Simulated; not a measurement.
# Calculations on SiH4O2ClF

### Relaxation

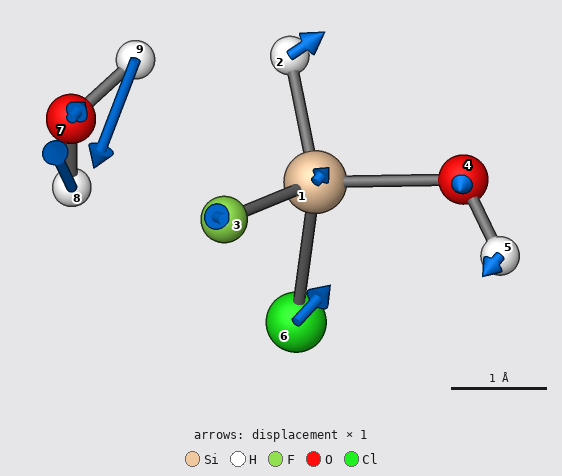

A relaxation of SiH$_{4}$O$_{2}$ClF. The starting structure is drawn; blue arrows show the displacements, at their true length. The two geometries are superimposed by the best rigid fit.

A ball-and-stick model, seen at a tilt.

The run was meant to prepare an end point of a later path (reaction) calculation, from a guessed geometry; whether the relaxed structure still is that end point isn't judged here.

Theory: RKS B3LYP-D4/def2-SVP.

Input file:
```yaml
crystal:
  periodic: [false, false, false]
  atoms:
    - { symbol: Si, position_ang: [-0.272689, 0.133706, -0.042675] }
    - { symbol: H, position_ang: [-0.12598, 0.044278, 1.409999] }
    - { symbol: F, position_ang: [1.134596, 0.226023, -0.824835] }
    - { symbol: O, position_ang: [-1.13617, 1.501165, -0.327348] }
    - { symbol: H, position_ang: [-1.371993, 1.72781, -1.235245] }
    - { symbol: Cl, position_ang: [-1.314087, -1.490007, -0.811962] }
    - { symbol: O, position_ang: [1.137157, -2.061754, 1.181536] }
    - { symbol: H, position_ang: [0.584579, -2.745156, 0.775099] }
    - { symbol: H, position_ang: [0.535787, -1.649665, 1.842532] }
basis:
  gaussian: { orbitals: def2-SVP }
hamiltonian:
  xc: b3lyp
  dispersion: d4
relax:
  f_tol: 0.03
  max_steps: 50
```

Launched with:
```bash
dft run input.yaml --threads 2 --pin off --max-ram 3072MiB --backend cpu --events-out ev --progress --plain --runs-dir out
```

Q: What happened in the run?

A: The atom that moves furthest after the best rigid fit is H9 (1.35 Å). Largest moves by element: H 1.35 Å, Cl 0.63 Å, F 0.48 Å, O 0.34 Å, Si 0.24 Å. Near-neighbour distances that change, for instance: O7–H9 0.984 → 0.968 Å, Si1–F3 1.613 → 1.627 Å. Bond angles that change, for instance: H2–Si1–Cl6 111.7° → 114.2°. Over 20 accepted moves (22 points after the start) the energy falls by 20.6 kJ/mol. The largest force component goes from 0.58 to 0.03 eV/Å. The line search rejected the trial steps at points 10, 15 of the run, counted from 0. Cost: 43 s on 2 threads of AMD EPYC 7R43 64-Core Processor (Zen 3), on a shared host, peak memory 0.21 GiB.

### Relaxation

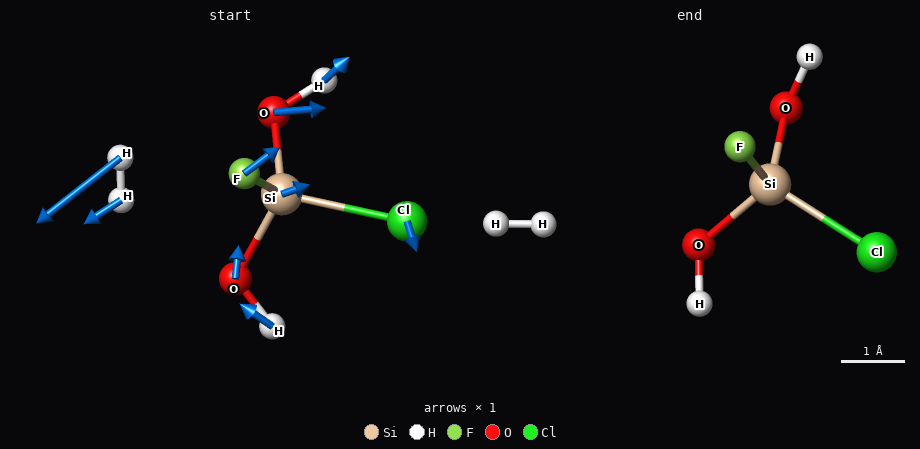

The structure of SiH4O2ClF before (left) and after (right) a relaxation, at one scale. The blue arrows give the displacements, at their true length.

The picture is a ball-and-stick view, seen at a tilt.

The run was meant to prepare an end point of a later path (reaction) calculation, from a guessed geometry; whether the relaxed structure still is that end point isn't judged here.

These are results of RKS B3LYP-D4/def2-SVP, not measurements.

The input:
```yaml
crystal:
  periodic: [false, false, false]
  atoms:
    - { symbol: Si, position_ang: [-0.073392, -0.542451, -0.314062] }
    - { symbol: H, position_ang: [0.739614, 0.561413, 1.974465] }
    - { symbol: F, position_ang: [1.340821, 0.159338, -0.608326] }
    - { symbol: O, position_ang: [-1.176253, 0.571969, 0.16132] }
    - { symbol: H, position_ang: [-1.804918, 0.853219, -0.512181] }
    - { symbol: Cl, position_ang: [-0.672566, -1.37422, -2.112253] }
    - { symbol: O, position_ang: [0.128216, -1.766394, 0.790128] }
    - { symbol: H, position_ang: [-0.027608, -2.647134, 0.425763] }
    - { symbol: H, position_ang: [0.717286, -0.129341, 2.162246] }
basis:
  gaussian: { orbitals: def2-SVP }
hamiltonian:
  xc: b3lyp
  dispersion: d4
relax:
  f_tol: 0.03
  max_steps: 50
```

Run as
```bash
dft run input.yaml --threads 2 --pin off --max-ram 3072MiB --backend cpu --events-out ev --progress --plain --runs-dir out
```

What changed between the two?

The energy falls by 20.7 kJ/mol in 26 accepted moves (31 points after the start). Largest force component: 1.8 eV/Å at the start, 0.016 eV/Å at the end. The line search rejected the trial steps at points 3, 13, 15, 22, 23 of the run, counted from 0. The forces were under the threshold at step 14 (counted from 0), but the run went on from there. The atom that moves furthest after the best rigid fit is H2 (1.71 Å). By element the largest moves are H 1.71 Å, O 0.85 Å, F 0.72 Å, Cl 0.52 Å, Si 0.48 Å. Near-neighbour distances that change, for instance: H2–H9 0.716 → 0.762 Å, Si1–O7 1.661 → 1.635 Å, Si1–Cl6 2.070 → 2.059 Å, Si1–F3 1.606 → 1.614 Å. Among the angles between lasting bonds that change: O4–Si1–O7 113.0° → 107.1°, Si1–O7–H8 113.7° → 118.0°, O4–Si1–Cl6 109.3° → 113.0°. Among other motions, groups turn about Si1–O4 by about 65°, Si1–O7 by about 25°. The run took 59 s on 2 threads of AMD EPYC 7R43 64-Core Processor (Zen 3), with other jobs on the host, peak memory 0.23 GiB.

Limits of the set-up: the start holds two separate molecules, 2.2 Å apart at their closest, whose relative position is a soft coordinate.

### Path

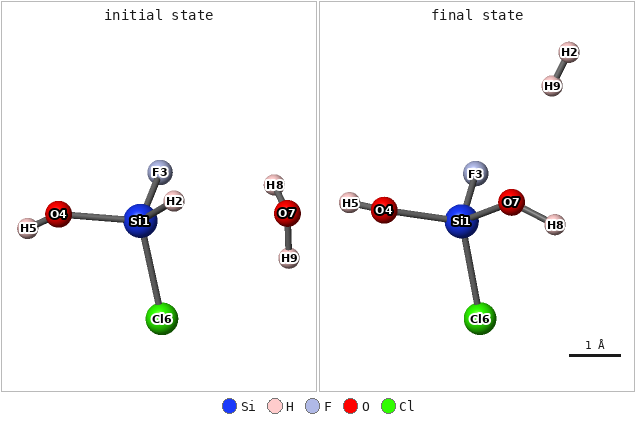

The two relaxed end points of a path for SiH₄O₂ClF, made up at the start of SiH$_{2}$OClF and H₂O. The picture is a ball-and-stick view, seen at a tilt.

The calculation used an electronic-structure code, RKS B3LYP-D4/def2-SVP.

Set-up: 9 movable images; climbing image; force threshold 0.03 eV/Å; iteration limit 60.

Start:
```xyz
9

Si   -0.4013    0.2147    0.1122
H    -0.1413    0.5572    1.5085
F     0.9351   -0.2558   -0.6884
O    -0.9798    1.5753   -0.6097
H    -1.2720    1.5279   -1.5282
Cl   -1.7782   -1.3191   -0.1464
O     0.9562   -2.0161    1.4594
H     1.5576   -1.9429    0.7039
H     0.2950   -2.6547    1.1558
```

End:
```xyz
9

Si   -0.5270   -0.4534   -0.6182
H     2.0479   -0.5943    2.9979
F     0.8907   -0.0734   -1.2906
O    -1.3878    0.9089   -0.3589
H    -1.3239    1.6177   -1.0095
Cl   -1.4414   -1.7428   -1.9383
O    -0.3271   -1.1790    0.8332
H    -0.2333   -2.1390    0.8498
H     1.4732   -0.6583    2.5017
```

### What barrier does the band find between them, and by what path?

Forward barrier 35.5 kcal/mol, backward barrier 50.3 kcal/mol, with image 5 at the top; the reaction energy is −14.8 kcal/mol. Breaking: O7–H9 (0.97 → 1.15 at the top → 2.51 Å), Si1–H2 (1.46 → 1.68 at the top → 4.44 Å). Forming: H2–H9 (3.26 → 1.12 at the top → 0.76 Å), Si1–O7 (2.94 → 1.82 at the top → 1.63 Å). The band is converged.

Energies of the converged images:

```json
{"image": "0", "path (Å)": "0.00", "E (kcal/mol)": "0.0"}
{"image": "1", "path (Å)": "1.02", "E (kcal/mol)": "1.1"}
{"image": "2", "path (Å)": "2.04", "E (kcal/mol)": "2.3"}
{"image": "3", "path (Å)": "3.05", "E (kcal/mol)": "7.3"}
{"image": "4", "path (Å)": "4.07", "E (kcal/mol)": "15.8"}
{"image": "5", "path (Å)": "5.09", "E (kcal/mol)": "35.5"}
{"image": "6", "path (Å)": "6.15", "E (kcal/mol)": "-7.3"}
{"image": "7", "path (Å)": "7.21", "E (kcal/mol)": "-14.2"}
{"image": "8", "path (Å)": "8.27", "E (kcal/mol)": "-14.2"}
{"image": "9", "path (Å)": "9.32", "E (kcal/mol)": "-14.6"}
{"image": "10", "path (Å)": "10.38", "E (kcal/mol)": "-14.8"}
```

The geometry at the top of the path:

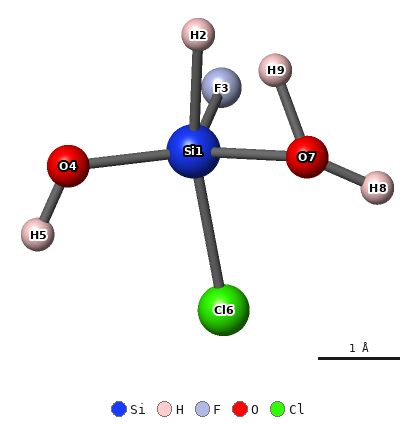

Limits of the set-up: the start holds two separate molecules, 2.3 Å apart at their closest, whose relative position is a soft coordinate.
